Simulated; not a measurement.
# Geometry relaxation, with input and output: C4H10FGa (part 2 of 3)

Continued. System: C4H10FGa, SMILES C[CH2][Ga]([F])[CH2]C. Method: RKS PBE0-D4/def2-TZVP. The geometry: PBE-D4/def2-SVP start.

Geometry of the input (Å):
```
C  -1.5465  2.1762  -1.0180
C  -1.3563  0.6548  -1.1446
Ga 0.3638  0.0346  -0.3772
F  1.7113  0.1887  -1.5517
C  0.9963  -0.7130  1.3468
C  1.4369  -2.1821  1.2294
H  -0.7330  2.7385  -1.5220
H  -2.5025  2.5089  -1.4765
H  -1.5677  2.5091  0.0414
H  -2.1889  0.1104  -0.6501
H  -1.3546  0.3475  -2.2119
H  0.2021  -0.5913  2.1137
H  1.8501  -0.0747  1.6632
H  2.2367  -2.3133  0.4712
H  1.8331  -2.5697  2.1926
H  0.5963  -2.8472  0.9379
```

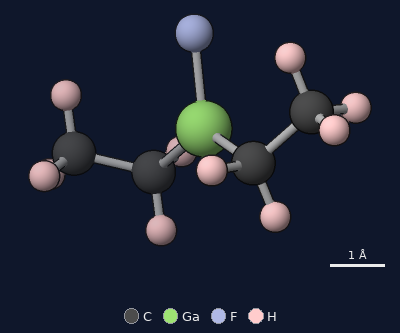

**Figure 1.** The geometry at step 19 of the log (ball-and-stick view, seen at a tilt).

**Trajectory as extended XYZ, continued**
```
16
Properties=species:S:1:pos:R:3:forces:R:3 step=3 energy=-59395.82249
C    -1.5295    2.1697   -1.0173   -0.0145   0.0050  -0.0067
C    -1.3521    0.6551   -1.1281    0.0191   0.0044   0.0117
Ga    0.3518    0.0301   -0.3699    0.0202  -0.0392  -0.0398
F     1.6882    0.1577   -1.5404   -0.0226   0.0024   0.0237
C     0.9748   -0.7151    1.3400   -0.0104   0.0122  -0.0039
C     1.4416   -2.1657    1.2169    0.0061   0.0007  -0.0039
H    -0.7263    2.7098   -1.5240    0.0086  -0.0001  -0.0064
H    -2.4711    2.4924   -1.4703   -0.0097   0.0087  -0.0049
H    -1.5443    2.5064    0.0229    0.0019   0.0013   0.0092
H    -2.1783    0.1365   -0.6339   -0.0073   0.0036   0.0070
H    -1.3631    0.3492   -2.1778    0.0002   0.0009  -0.0059
H     0.1858   -0.6224    2.0911   -0.0015  -0.0060   0.0052
H     1.8037   -0.0821    1.6717    0.0075   0.0016   0.0135
H     2.2352   -2.2705    0.4738    0.0027   0.0068  -0.0067
H     1.8326   -2.5395    2.1673    0.0047  -0.0010   0.0117
H     0.6280   -2.8340    0.9221   -0.0051  -0.0014  -0.0038
16
Properties=species:S:1:pos:R:3:forces:R:3 step=5 energy=-59395.82492
C    -1.5017    2.2011   -1.0370    0.1097  -0.0285   0.0261
C    -1.3827    0.6766   -1.1099   -0.0803   0.0001  -0.0237
Ga    0.3029   -0.0175   -0.3669   -0.0619   0.0490   0.0282
F     1.6259    0.0321   -1.5536    0.0251  -0.0073  -0.0164
C     0.9131   -0.7473    1.3535    0.0755  -0.1015   0.0746
C     1.5091   -2.1541    1.2114   -0.0365   0.0462  -0.0400
H    -0.6813    2.6896   -1.5715   -0.0518   0.0103   0.0225
H    -2.4376    2.5536   -1.4812    0.0203  -0.0226   0.0046
H    -1.4795    2.5598   -0.0032   -0.0088   0.0153  -0.0388
H    -2.2255    0.2078   -0.5905    0.0427   0.0023  -0.0238
H    -1.4246    0.3466   -2.1530   -0.0086   0.0032   0.0314
H     0.0888   -0.7432    2.0761    0.0704   0.0047  -0.0683
H     1.6755   -0.0579    1.7414   -0.0885  -0.0620  -0.0452
H     2.3275   -2.1706    0.4839   -0.0796   0.0044   0.0614
H     1.9072   -2.5158    2.1644   -0.0054   0.0099  -0.0150
H     0.7599   -2.8834    0.8802    0.0776   0.0766   0.0223
16
Properties=species:S:1:pos:R:3:forces:R:3 step=7 energy=-59395.82959
C    -1.4597    2.2209   -1.0576   -0.0364  -0.0285  -0.0269
C    -1.4246    0.6897   -1.0909    0.0161   0.0678   0.0370
Ga    0.2445   -0.0435   -0.3522    0.0055  -0.0842  -0.0418
F     1.5653   -0.0378   -1.5475   -0.0235   0.0162   0.0211
C     0.8574   -0.7918    1.3600    0.0657  -0.0653   0.0428
C     1.5695   -2.1413    1.2069   -0.0559   0.0906  -0.0510
H    -0.6304    2.6593   -1.6196   -0.0169  -0.0261   0.0110
H    -2.3862    2.6019   -1.4975    0.0109   0.0139  -0.0021
H    -1.4077    2.6135   -0.0377    0.0069  -0.0216  -0.0097
H    -2.2765    0.2753   -0.5427    0.0268   0.0226  -0.0116
H    -1.5024    0.3329   -2.1223    0.0082   0.0092   0.0149
H     0.0143   -0.8663    2.0552    0.0541   0.0033  -0.0367
H     1.5479   -0.0520    1.7858   -0.0484  -0.0522  -0.0056
H     2.4033   -2.0745    0.5021   -0.0575  -0.0005   0.0332
H     1.9710   -2.4896    2.1627   -0.0055   0.0021   0.0061
H     0.8915   -2.9191    0.8392    0.0497   0.0529   0.0193
16
Properties=species:S:1:pos:R:3:forces:R:3 step=9 energy=-59395.83237
C    -1.4418    2.2277   -1.0684   -0.0114  -0.0460  -0.0138
C    -1.4409    0.6960   -1.0795    0.0021   0.0553   0.0260
Ga    0.2179   -0.0680   -0.3503   -0.0387  -0.0021   0.0328
F     1.5364   -0.0496   -1.5421    0.0413  -0.0001  -0.0421
C     0.8332   -0.8128    1.3617    0.0579  -0.0859   0.0166
C     1.5943   -2.1333    1.2050   -0.0575   0.0918  -0.0225
H    -0.6063    2.6373   -1.6415   -0.0033  -0.0115   0.0023
H    -2.3616    2.6244   -1.5072   -0.0023   0.0090  -0.0081
H    -1.3732    2.6320   -0.0546    0.0073  -0.0095   0.0039
H    -2.2966    0.3094   -0.5183    0.0061   0.0094  -0.0047
H    -1.5369    0.3277   -2.1048   -0.0010   0.0005  -0.0032
H    -0.0145   -0.9233    2.0446    0.0235   0.0009  -0.0156
H     1.4904   -0.0542    1.8049   -0.0294  -0.0244  -0.0066
H     2.4300   -2.0306    0.5087   -0.0238  -0.0019   0.0121
H     1.9984   -2.4750    2.1617    0.0029  -0.0069   0.0139
H     0.9482   -2.9301    0.8242    0.0261   0.0215   0.0092
16
Properties=species:S:1:pos:R:3:forces:R:3 step=11 energy=-59395.83620
C    -1.3944    2.2474   -1.1067    0.0219  -0.0372  -0.0126
C    -1.4856    0.7185   -1.0372   -0.0335   0.0504   0.0061
Ga    0.1547   -0.1060   -0.3304   -0.0152   0.0198   0.0149
F     1.4653   -0.0979   -1.5343    0.0027  -0.0011  -0.0107
C     0.7673   -0.8767    1.3712    0.0614  -0.0533   0.0678
C     1.6622   -2.1084    1.1953   -0.0488   0.0461  -0.0474
H    -0.5488    2.5740   -1.7208   -0.0580  -0.0271   0.0410
H    -2.3005    2.6788   -1.5434    0.0216  -0.0105  -0.0016
H    -1.2741    2.6979   -0.1159    0.0060  -0.0332  -0.0416
H    -2.3450    0.4119   -0.4308    0.0591   0.0212  -0.0389
H    -1.6369    0.3048   -2.0403   -0.0047   0.0284   0.0435
H    -0.0977   -1.0965    2.0093    0.1031   0.0132  -0.0636
H     1.3246   -0.0743    1.8787   -0.0708  -0.1097  -0.0503
H     2.5090   -1.8975    0.5336   -0.1030  -0.0139   0.0600
H     2.0653   -2.4467    2.1545   -0.0045   0.0000  -0.0057
H     1.1118   -2.9520    0.7611    0.0628   0.1068   0.0393
16
Properties=species:S:1:pos:R:3:forces:R:3 step=13 energy=-59395.84131
C    -1.3640    2.2538   -1.1478    0.0586  -0.0114   0.0155
C    -1.5116    0.7381   -0.9941   -0.0427  -0.0220  -0.0188
Ga    0.1184   -0.1250   -0.3105    0.0479   0.1071   0.0238
F     1.4336   -0.0718   -1.5112   -0.0303  -0.0204   0.0154
C     0.7289   -0.9279    1.3778   -0.0219  -0.0404   0.0119
C     1.6999   -2.0905    1.1871   -0.0015  -0.0043  -0.0155
H    -0.5278    2.5120   -1.8041   -0.0328  -0.0160   0.0307
H    -2.2656    2.6990   -1.5779   -0.0048  -0.0043  -0.0009
H    -1.1906    2.7478   -0.1861   -0.0038  -0.0210  -0.0427
H    -2.3576    0.4956   -0.3431    0.0314   0.0117  -0.0297
H    -1.7188    0.2822   -1.9688   -0.0114   0.0191   0.0350
H    -0.1392   -1.2264    1.9746    0.0306   0.0049  -0.0219
H     1.2137   -0.1189    1.9399   -0.0224  -0.0167  -0.0349
H     2.5489   -1.8034    0.5621   -0.0208  -0.0050   0.0249
H     2.0912   -2.4439    2.1455    0.0090  -0.0039  -0.0072
H     1.2179   -2.9435    0.7004    0.0150   0.0225   0.0146
16
Properties=species:S:1:pos:R:3:forces:R:3 step=15 energy=-59395.77226 accepted=F
C    -1.3370    2.2365   -1.1509   -0.4668   0.2050  -0.1455
C    -1.5317    0.7388   -0.9907    0.3031   0.1195   0.1739
Ga    0.1240   -0.0339   -0.2761   -0.2293  -0.9330  -0.2190
F     1.4092   -0.1034   -1.5006    0.1042   0.1695  -0.0520
C     0.7017   -0.9584    1.3612    0.1195   0.4171   0.0068
C     1.7121   -2.0810    1.1867   -0.0070   0.0245  -0.0419
H    -0.5068    2.4733   -1.8109    0.1438   0.0463  -0.1240
H    -2.2388    2.6924   -1.5739    0.0874   0.1268   0.0044
H    -1.1513    2.7208   -0.1941    0.0346   0.1467   0.1333
H    -2.3662    0.5332   -0.3245   -0.1256  -0.0749   0.1150
H    -1.7628    0.2861   -1.9543    0.0766  -0.1553  -0.0761
H    -0.1619   -1.2704    1.9445   -0.1572  -0.0243   0.0719
H     1.1587   -0.1325    1.9138    0.0860   0.0114   0.3222
H     2.5492   -1.7554    0.5726    0.1069  -0.0245  -0.0834
H     2.1157   -2.4252    2.1451   -0.0675   0.0544  -0.0111
H     1.2632   -2.9434    0.6961   -0.0086  -0.1091  -0.0747
16
Properties=species:S:1:pos:R:3:forces:R:3 step=17 energy=-59395.84720
C    -1.3406    2.2548   -1.2111   -0.0082  -0.0204   0.0033
C    -1.5329    0.7613   -0.9332   -0.0396   0.0640  -0.0232
Ga    0.0977   -0.0914   -0.2494    0.0278  -0.0498  -0.0177
F     1.4176    0.0068   -1.4414   -0.0072   0.0104   0.0110
C     0.6955   -0.9827    1.3965    0.0119  -0.0098   0.0207
C     1.7284   -2.0832    1.1633   -0.0029   0.0130   0.0040
H    -0.5141    2.4311   -1.9049   -0.0209  -0.0156   0.0270
H    -2.2389    2.6962   -1.6528    0.0018  -0.0053  -0.0014
H    -1.1265    2.8167   -0.2965    0.0015  -0.0248  -0.0317
H    -2.3616    0.5952   -0.2383    0.0269   0.0167  -0.0173
H    -1.7916    0.2386   -1.8615    0.0100   0.0201   0.0364
H    -0.1728   -1.3577    1.9476    0.0196   0.0060  -0.0217
H     1.1227   -0.1876    2.0214   -0.0026  -0.0275  -0.0012
H     2.5753   -1.7188    0.5773   -0.0211  -0.0063   0.0177
H     2.1166   -2.4722    2.1095    0.0007   0.0043  -0.0106
H     1.3021   -2.9296    0.6176    0.0025   0.0252   0.0047
16
Properties=species:S:1:pos:R:3:forces:R:3 step=19 energy=-59395.83712 accepted=F
C    -1.3408    2.2540   -1.2309    0.0877   0.0642  -0.0468
C    -1.5402    0.7828   -0.9149    0.1389  -0.2795   0.1152
Ga    0.0950   -0.1229   -0.2620   -0.1105   0.3145   0.1489
F     1.4236    0.0405   -1.4310    0.0337  -0.0417  -0.0596
C     0.6919   -1.0040    1.3967   -0.1096   0.0197  -0.0995
C     1.7416   -2.0789    1.1684    0.0022  -0.0723  -0.0538
H    -0.5189    2.3942   -1.9309    0.0729   0.0830  -0.0996
H    -2.2387    2.6921   -1.6750   -0.0074   0.0188  -0.0030
H    -1.1066    2.8268   -0.3346    0.0179   0.1212   0.0901
H    -2.3479    0.6524   -0.1952   -0.0889  -0.0889   0.0757
H    -1.8302    0.2481   -1.8200   -0.0992  -0.1020  -0.1193
H    -0.1813   -1.4046    1.9153   -0.0536  -0.0254   0.0613
H     1.0909   -0.2168    2.0459   -0.0233   0.0737  -0.0255
H     2.5894   -1.6911    0.6048    0.0800   0.0089  -0.0224
H     2.1165   -2.4812    2.1120    0.0301  -0.0339   0.0412
H     1.3328   -2.9138    0.5954    0.0292  -0.0603  -0.0029
16
Properties=species:S:1:pos:R:3:forces:R:3 step=21 energy=-59395.85135
C    -1.3318    2.2544   -1.2551    0.0171   0.0013   0.0072
C    -1.5432    0.7846   -0.8916   -0.0058  -0.0174  -0.0059
Ga    0.0924   -0.0823   -0.2256    0.0055   0.0168  -0.0030
F     1.4217    0.0743   -1.4010   -0.0166  -0.0021   0.0169
C     0.6771   -1.0211    1.4006   -0.0065   0.0067   0.0065
C     1.7472   -2.0807    1.1558    0.0056  -0.0093  -0.0157
H    -0.5210    2.3760   -1.9777   -0.0158  -0.0104   0.0153
H    -2.2339    2.6896   -1.6951   -0.0006  -0.0003   0.0000
H    -1.0797    2.8582   -0.3780   -0.0050  -0.0151  -0.0262
H    -2.3478    0.6716   -0.1587    0.0216   0.0082  -0.0173
H    -1.8497    0.2191   -1.7799    0.0043   0.0210   0.0319
H    -0.1957   -1.4432    1.9089    0.0185   0.0068  -0.0122
H     1.0618   -0.2413    2.0710   -0.0144  -0.0191  -0.0165
H     2.5992   -1.6708    0.6086   -0.0193  -0.0049   0.0144
H     2.1207   -2.4955    2.0968   -0.0006  -0.0016  -0.0067
H     1.3599   -2.9156    0.5651    0.0119   0.0194   0.0112
16
Properties=species:S:1:pos:R:3:forces:R:3 step=23 energy=-59395.85527
C    -1.3197    2.2498   -1.3133    0.0557  -0.0174   0.0164
C    -1.5543    0.8167   -0.8331   -0.0122  -0.0228  -0.0071
Ga    0.0853   -0.0623   -0.1868   -0.0103   0.0298   0.0049
F     1.4228    0.1507   -1.3441   -0.0205  -0.0065   0.0229
C     0.6517   -1.0703    1.4059   -0.0341   0.0112   0.0265
C     1.7712   -2.0737    1.1430    0.0123  -0.0099  -0.0509
H    -0.5323    2.2936   -2.0717   -0.0494  -0.0081   0.0540
H    -2.2266    2.6763   -1.7514   -0.0021   0.0041   0.0031
H    -1.0172    2.9088   -0.4919   -0.0190  -0.0457  -0.0620
H    -2.3247    0.7789   -0.0545    0.0538   0.0049  -0.0656
H    -1.9218    0.1970   -1.6629    0.0132   0.0555   0.0726
H    -0.2245   -1.5552    1.8524    0.0631   0.0326  -0.0272
H     0.9770   -0.3164    2.1373   -0.0242  -0.0580  -0.0541
H     2.6286   -1.5999    0.6564   -0.0556  -0.0301   0.0382
H     2.1217   -2.5318    2.0730    0.0034   0.0007  -0.0192
H     1.4398   -2.8847    0.4857    0.0259   0.0597   0.0476
16
Properties=species:S:1:pos:R:3:forces:R:3 step=25 energy=-59395.85908
C    -1.2993    2.2315   -1.3921    0.0558  -0.0700   0.0482
C    -1.5654    0.8646   -0.7511   -0.0718   0.0559  -0.0730
Ga    0.0647   -0.0412   -0.1303    0.0683   0.0641  -0.0012
F     1.4237    0.2525   -1.2470   -0.0497  -0.0242   0.0395
C     0.6111   -1.1397    1.4063   -0.0013  -0.0573   0.0334
C     1.8021   -2.0555    1.1235   -0.0097   0.0132  -0.0440
H    -0.5589    2.1598   -2.1958   -0.0712  -0.0034   0.0961
H    -2.2137    2.6557   -1.8172    0.0023  -0.0038   0.0057
H    -0.9162    2.9552   -0.6626   -0.0339  -0.0945  -0.0778
H    -2.2819    0.9418    0.0764    0.0761  -0.0020  -0.0945
H    -2.0241    0.1853   -1.4857    0.0327   0.0935   0.0853
H    -0.2556   -1.7084    1.7657    0.0772   0.0411  -0.0325
H     0.8522   -0.4333    2.2142   -0.0126  -0.0605  -0.0760
H     2.6568   -1.4929    0.7344   -0.0854  -0.0566   0.0490
H     2.1239   -2.5791    2.0298    0.0063   0.0175  -0.0386
H     1.5579   -2.8189    0.3757    0.0171   0.0870   0.0804
16
Properties=species:S:1:pos:R:3:forces:R:3 step=27 energy=-59395.86201
C    -1.3029    2.2272   -1.3924    0.0302   0.0195  -0.0068
C    -1.5614    0.8674   -0.7508   -0.0256  -0.0116   0.0041
Ga    0.0727   -0.0299   -0.1271    0.0344   0.0009  -0.0223
F     1.4300    0.2505   -1.2475   -0.0345  -0.0039   0.0295
C     0.6122   -1.1394    1.4037   -0.0242   0.0129   0.0249
C     1.7992   -2.0540    1.1245    0.0221  -0.0144  -0.0265
H    -0.5692    2.1539   -2.1981   -0.0125   0.0085   0.0125
H    -2.2197    2.6524   -1.8110   -0.0006   0.0019  -0.0017
H    -0.9139    2.9481   -0.6677   -0.0057  -0.0088  -0.0213
H    -2.2745    0.9465    0.0755    0.0139  -0.0102  -0.0085
H    -2.0209    0.1884   -1.4801    0.0047   0.0039   0.0218
H    -0.2558   -1.7069    1.7548    0.0107   0.0105  -0.0060
H     0.8517   -0.4401    2.2153   -0.0116  -0.0117  -0.0172
H     2.6551   -1.4932    0.7429   -0.0118  -0.0126   0.0083
H     2.1183   -2.5821    2.0280    0.0006   0.0018  -0.0052
H     1.5563   -2.8112    0.3741    0.0099   0.0132   0.0143
16
Properties=species:S:1:pos:R:3:forces:R:3 step=29 energy=-59395.86083 accepted=F
C    -1.2925    2.2057   -1.4608    0.0635  -0.0285   0.0571
C    -1.5630    0.9154   -0.6797   -0.1074   0.0240  -0.0672
Ga    0.0673   -0.0062   -0.0844    0.0293  -0.0014   0.0127
F     1.4430    0.3420   -1.1605   -0.0181  -0.0117   0.0202
C     0.5764   -1.2014    1.3936   -0.0343  -0.0206   0.0461
C     1.8237   -2.0378    1.1132    0.0388  -0.0003  -0.0382
H    -0.6189    2.0321   -2.3081   -0.0941   0.0015   0.1367
H    -2.2206    2.6334   -1.8524    0.0175   0.0011   0.0042
H    -0.8215    2.9723   -0.8309   -0.0752  -0.1458  -0.0936
H    -2.2111    1.0950    0.1898    0.0938  -0.0003  -0.1429
H    -2.1080    0.1910   -1.3083    0.0878   0.1495   0.1004
H    -0.2829   -1.8355    1.6514    0.1061   0.0754  -0.0358
H     0.7326   -0.5527    2.2694   -0.0037  -0.0869  -0.0984
H     2.6749   -1.4085    0.8296   -0.1174  -0.0846   0.0414
H     2.1139   -2.6228    1.9929    0.0047   0.0236  -0.0533
H     1.6637   -2.7445    0.2893    0.0086   0.1049   0.1108
16
Properties=species:S:1:pos:R:3:forces:R:3 step=32 energy=-59395.86440
C    -1.3025    2.2129   -1.4449    0.0088  -0.0016   0.0146
C    -1.5558    0.9056   -0.6966   -0.0306   0.0022  -0.0193
Ga    0.0812   -0.0060   -0.1010   -0.0112  -0.0125   0.0066
F     1.4507    0.3232   -1.1879    0.0067   0.0022  -0.0006
C     0.5873   -1.1850    1.3894   -0.0084   0.0067   0.0210
C     1.8169   -2.0470    1.1210    0.0182  -0.0097  -0.0040
H    -0.6215    2.0691   -2.2874   -0.0246  -0.0085   0.0408
H    -2.2336    2.6349   -1.8354    0.0114   0.0010   0.0051
H    -0.8508    2.9693   -0.7955   -0.0218  -0.0408  -0.0318
H    -2.2139    1.0582    0.1661    0.0304   0.0038  -0.0415
H    -2.0816    0.1904   -1.3443    0.0284   0.0455   0.0329
H    -0.2783   -1.7979    1.6645    0.0297   0.0215  -0.0147
H     0.7610   -0.5253    2.2502   -0.0030  -0.0284  -0.0257
H     2.6757   -1.4412    0.8216   -0.0394  -0.0184   0.0091
H     2.1034   -2.6190    2.0093   -0.0010   0.0067  -0.0217
H     1.6389   -2.7647    0.3150    0.0064   0.0303   0.0290
16
Properties=species:S:1:pos:R:3:forces:R:3 step=34 energy=-59395.86523
C    -1.2978    2.1947   -1.4838    0.0348  -0.0642   0.0377
C    -1.5572    0.9366   -0.6547   -0.0083   0.0540  -0.0140
Ga    0.0787    0.0147   -0.0680   -0.0214  -0.0464  -0.0252
F     1.4598    0.3716   -1.1325   -0.0082   0.0066   0.0156
C     0.5660   -1.2215    1.3829    0.0187   0.0047   0.0281
C     1.8301   -2.0347    1.1140   -0.0222   0.0312  -0.0344
H    -0.6526    1.9818   -2.3402   -0.0374   0.0171   0.0448
H    -2.2304    2.6228   -1.8619   -0.0053   0.0049  -0.0052
H    -0.7986    2.9697   -0.8945   -0.0220  -0.0398  -0.0300
H    -2.1733    1.1558    0.2251    0.0248  -0.0033  -0.0531
H    -2.1305    0.2032   -1.2386    0.0367   0.0419   0.0339
H    -0.2905   -1.8715    1.5952    0.0314   0.0295  -0.0127
H     0.6906   -0.6020    2.2816   -0.0027  -0.0422  -0.0364
H     2.6764   -1.3869    0.8723   -0.0253  -0.0373   0.0157
H     2.1058   -2.6427    1.9808    0.0044   0.0060  -0.0055
H     1.7006   -2.7144    0.2664    0.0020   0.0373   0.0406
16
Properties=species:S:1:pos:R:3:forces:R:3 step=36 energy=-59395.86627
C    -1.2981    2.1910   -1.4858   -0.0048   0.0006  -0.0030
C    -1.5549    0.9404   -0.6516    0.0033  -0.0008   0.0006
Ga    0.0773    0.0096   -0.0725   -0.0043  -0.0014   0.0044
F     1.4618    0.3788   -1.1272    0.0019   0.0010  -0.0012
C     0.5643   -1.2250    1.3781   -0.0001   0.0019  -0.0023
C     1.8312   -2.0320    1.1157    0.0012  -0.0028   0.0046
H    -0.6670    1.9739   -2.3495    0.0001  -0.0027  -0.0012
H    -2.2326    2.6251   -1.8533    0.0003   0.0010   0.0002
H    -0.7862    2.9636   -0.9071    0.0004  -0.0004   0.0014
H    -2.1637    1.1660    0.2296    0.0017   0.0018   0.0020
H    -2.1360    0.2086   -1.2263    0.0000   0.0013  -0.0015
H    -0.2899   -1.8783    1.5834    0.0000  -0.0011  -0.0027
H     0.6801   -0.6093    2.2786    0.0009  -0.0003   0.0001
H     2.6789   -1.3841    0.8858    0.0001   0.0023   0.0009
H     2.1015   -2.6441    1.9813    0.0001  -0.0002  -0.0014
H     1.7104   -2.7065    0.2648   -0.0008  -0.0002  -0.0008
```
